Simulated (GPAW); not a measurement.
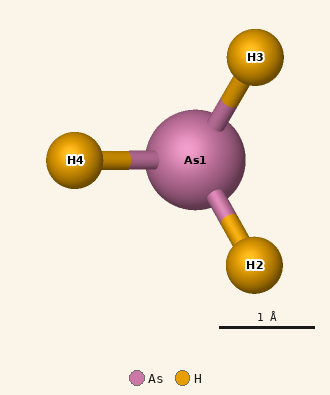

**Figure 1.** The structure as given in the input (ball-and-stick view, seen on its broad side; atoms are numbered from 1 in the order of the input). Bond lengths as drawn: As–H 1.52 Å.

# Property calculation of AsH3

AsH3, SMILES [AsH3], computed with LDA (PW92)/plane waves, RKS, scalar-relativistic datasets + spin-orbit (GPAW 26.7.0).

The geometry comes from this level: PBE0-D4/def2-TZVP. Figures and captions count atoms from 1; the log counts them from 0 in places.

What the program printed
```
___ ___ ___ _ _ _
 |   |   |_  | | | |
 | | | | | . | | | |
 |__ |  _|___|_____|  26.7.0
 |___|_|

units:  Angstrom and eV
cores:  1
OpenMP: False

Versions:
  Python: 3.12.14
  ASE:    3.29.0
  Numpy:  2.5.5
  Scipy:  1.18.1
  Libxc:  7.0.0

        _gpaw.cpython-312-x86_64-linux-gnu.so

Input parameters:
  maxiter: 120
  mode: {ecut: 450.00000000000006,
         name: pw}
  symmetry: off

System changes: positions, numbers, cell, pbc, initial_charges, initial_magmoms

Initialize ...

species:
  As:
    name:    Arsenic
    Z:       33.0
    valence: 5
    core:    28
    charge:  0.0  # [|e|]
    file:    As.LDA.gz
    compensation charges:
      type: gauss
      rc: 0.33  # [Å]
      lmax: 2
    cutoffs:
      filter: 1.87  # [Å]
      core: 2.96  # [Å]
    projectors
    | kind |    occ | energy [eV] | rcut [Å] |
    |------|--------|-------------|----------|
    |   4s |  2.000 |     -14.691 |    1.058 |
    |   4p |  3.000 |      -5.342 |    1.058 |
    |    s |        |      12.520 |    1.058 |
    |    p |        |      21.869 |    1.058 |
    |    d |        |       0.000 |    1.058 |

    Using partial waves for As as LCAO basis

  H:
    name:    Hydrogen
    Z:       1.0
    valence: 1
    core:    0
    charge:  0.0  # [|e|]
    file:    H.LDA.gz
    compensation charges:
      type: gauss
      rc: 0.15  # [Å]
      lmax: 2
    cutoffs:
      filter: 0.85  # [Å]
      core: 0.53  # [Å]
    projectors
    | kind |    occ | energy [eV] | rcut [Å] |
    |------|--------|-------------|----------|
    |   1s |  1.000 |      -6.353 |    0.476 |
    |    s |        |      20.858 |    0.476 |
    |    p |        |       0.000 |    0.476 |

    Using partial waves for H as LCAO basis

Reference energy: -61456.294699  # eV

Spin-paired calculation

Convergence criteria:
 Maximum [total energy] change in last 3 cyles: 0.0005 eV / valence electron
 Maximum integral of absolute [dens]ity change: 0.0001 electrons / valence electron
 Maximum integral of absolute [eigenst]ate change: 4e-08 eV^2 / valence electron
 Maximum number of scf [iter]ations: 120
 (Square brackets indicate name in SCF output, whereas a 'c' in
 the SCF output indicates the quantity has converged.)

Symmetries present (total): 1

  ( 1  0  0)
  ( 0  1  0)
  ( 0  0  1)

1 k-point (Gamma)
1 k-point in the irreducible part of the Brillouin zone
       k-points in crystal coordinates                weights
   0:     0.00000000    0.00000000    0.00000000          1/1

Wave functions: Plane wave expansion
  Cutoff energy: 450.000 eV
  Number of coefficients: 37529 (reduced to 18765)
  Pulay-stress correction: 0.000000 eV/Ang^3 (de/decut=0.000000)
  Using FFTW library
  ScaLapack parameters: grid=1x1, blocksize=None
  Wavefunction extrapolation:
    Improved wavefunction reuse through dual PAW basis

Occupation numbers: # Zero width

Eigensolver
   Davidson(niter=2)

Densities:
  Coarse grid: 60*60*60 grid
  Fine grid: 120*120*120 grid
  Total Charge: 0.000000

Density mixing:
  Method: separate
  Backend: msr1
  Linear mixing parameter: 0.05
  old densities: 10
  Width of damping distribution: 1.1
  Damping of long wavelength oscillations: 20

Hamiltonian:
  XC and Coulomb potentials evaluated on a 120*120*120 grid
  Using the LDA Exchange-Correlation functional
  External potential:
    NoExternalPotential

Memory estimate:
  Process memory now: 207.43 MiB
  Calculator: 167.11 MiB
    Density: 125.52 MiB
      Arrays: 42.85 MiB
      Localized functions: 49.71 MiB
      Mixer: 32.96 MiB
    Hamiltonian: 29.23 MiB
      Arrays: 28.02 MiB
      XC: 0.00 MiB
      Poisson: 0.00 MiB
      vbar: 1.21 MiB
    Wavefunctions: 12.37 MiB
      Arrays psit_nG: 2.00 MiB
      Eigensolver: 3.44 MiB
      Projections: 0.00 MiB
      Projectors: 2.43 MiB
      PW-descriptor: 4.49 MiB

Total number of cores used: 1

Number of atoms: 4
Number of atomic orbitals: 7
Number of bands in calculation: 7
Number of valence electrons: 8
Bands to converge: occupied

... initialized

Initializing position-dependent things.

Density initialized from atomic densities
Creating initial wave functions:
  7 bands from LCAO basis set

        .----------------------------.
       /|                            |
      / |                            |
     /  |                            |
    /   |                            |
   /    |                            |
  /     |                            |
 *      |                            |
 |      |                            |
 |      |           H                |
 |      |                            |
 |      |       H  As                |
 |      |            H               |
 |      |                            |
 |      |                            |
 |      .----------------------------.
 |     /                            /
 |    /                            /
 |   /                            /
 |  /                            /
 | /                            /
 |/                            /
 *----------------------------*

Atomic positions and initial magnetic moments

Positions:
   0 As     5.851250    6.525200    5.511550    ( 0.0000,  0.0000,  0.0000)
   1 H      6.416950    6.667900    6.916950    ( 0.0000,  0.0000,  0.0000)
   2 H      4.999050    5.332100    5.918650    ( 0.0000,  0.0000,  0.0000)
   3 H      7.000950    5.625100    5.083050    ( 0.0000,  0.0000,  0.0000)

Unit cell:
           periodic     x           y           z      points  spacing
  1. axis:    no    12.000000    0.000000    0.000000    60     0.2000
  2. axis:    no     0.000000   12.000000    0.000000    60     0.2000
  3. axis:    no     0.000000    0.000000   12.000000    60     0.2000

  Lengths:  12.000000  12.000000  12.000000
  Angles:   90.000000  90.000000  90.000000

Effective grid spacing dv^(1/3) = 0.2000

iter:   1 00:00:03   -15.507225
iter:   2 00:00:03   -15.462616   -1.14  -0.68
iter:   3 00:00:03   -15.143187   -0.91  -0.69
iter:   4 00:00:04   -14.839580   -1.74  -0.95
iter:   5 00:00:04   -14.836342   -2.65  -1.61
iter:   6 00:00:05   -14.835678c  -3.95  -2.19
iter:   7 00:00:05   -14.835696c  -4.75  -2.57
iter:   8 00:00:06   -14.835691c  -5.12  -3.03
iter:   9 00:00:06   -14.835681c  -6.10  -3.19
iter:  10 00:00:07   -14.835681c  -7.10  -3.94
iter:  11 00:00:07   -14.835681c  -8.35c -4.63c

Converged after 11 iterations.

Dipole moment: (0.019836, -0.045111, 0.031990) |e|*Ang

Energy contributions relative to reference atoms: (reference = -61456.294699)

Kinetic:        +24.975356
Potential:      -27.137977
External:        +0.000000
XC:             -12.674478
Entropy (-ST):   +0.000000
Local:           +0.001419
SIC:             +0.000000
--------------------------
Free energy:    -14.835681
Extrapolated:   -14.835681

 Band  Eigenvalues  Occupancy
    0    -16.13461    2.00000
    1     -8.82054    2.00000
    2     -8.82036    2.00000
    3     -6.69882    2.00000
    4     -0.80275    0.00000
    5     -0.33237    0.00000
    6     -0.31875    0.00000

Fermi level: -3.75079

Gap: 5.896 eV
Transition (v -> c):
  (s=0, k=0, n=3, [0.00, 0.00, 0.00]) -> (s=0, k=0, n=4, [0.00, 0.00, 0.00])
No difference between direct/indirect transitions
Energy = -14.83568 eV
Dipole                  0.282 D
HOMO: -6.699 eV
LUMO: -0.803 eV
Gap = 5.896 eV
Levels with spin-orbit coupling (eV):
[-16.135 -16.135  -8.878  -8.878  -8.767  -8.767  -6.696  -6.696  -0.804
  -0.804  -0.354  -0.354  -0.295  -0.295]
```

This output came from the following input.

The input (run.py)
```python
import numpy as np
from ase.io import read
from ase.units import Debye
from gpaw import GPAW, PW
from gpaw.spinorbit import soc_eigenstates

mol = read("AsH3.sdf")
mol.set_cell([12.0, 12.0, 12.0])
mol.center()

dft = GPAW(mode=PW(450), legacy_gpaw=True, maxiter=120, symmetry="off", xc="LDA", txt="-")
mol.calc = dft

energy = mol.get_potential_energy()
print(f"Energy = {energy:.5f} eV")
dipole = mol.get_dipole_moment() / Debye
print(f"Dipole                  {np.linalg.norm(dipole):.3f} D")
homo, lumo = dft.get_homo_lumo()
print(f"HOMO: {homo:.3f} eV")
print(f"LUMO: {lumo:.3f} eV")
print(f"Gap = {lumo - homo:.3f} eV")

soc = soc_eigenstates(dft)
soc_levels = soc.eigenvalues()[0]
print("Levels with spin-orbit coupling (eV):")
print(soc_levels.round(3))
```

File AsH3.sdf
```

     RDKit          3D

  4  3  0  0  0  0  0  0  0  0999 V2000
   -0.2158    0.4876   -0.3460 As  0  0  0  0  0  3  0  0  0  0  0  0
    0.3499    0.6303    1.0594 H   0  0  0  0  0  0  0  0  0  0  0  0
   -1.0680   -0.7055    0.0611 H   0  0  0  0  0  0  0  0  0  0  0  0
    0.9339   -0.4125   -0.7745 H   0  0  0  0  0  0  0  0  0  0  0  0
  2  1  1  0
  3  1  1  0
  4  1  1  0
M  END
$$$$
```

Command:
```bash
python3 run.py
```

Key numbers

```csv
quantity,value
outcome,converged
energy relative to the program's reference atoms,−14.8357 eV
dipole moment,0.28 D
hardware,"1 thread of Intel Xeon @ 2.90GHz (Ice Lake), 64 GiB of memory available, shared host"
wall time,7.5 s
peak memory,0.44 GiB
```
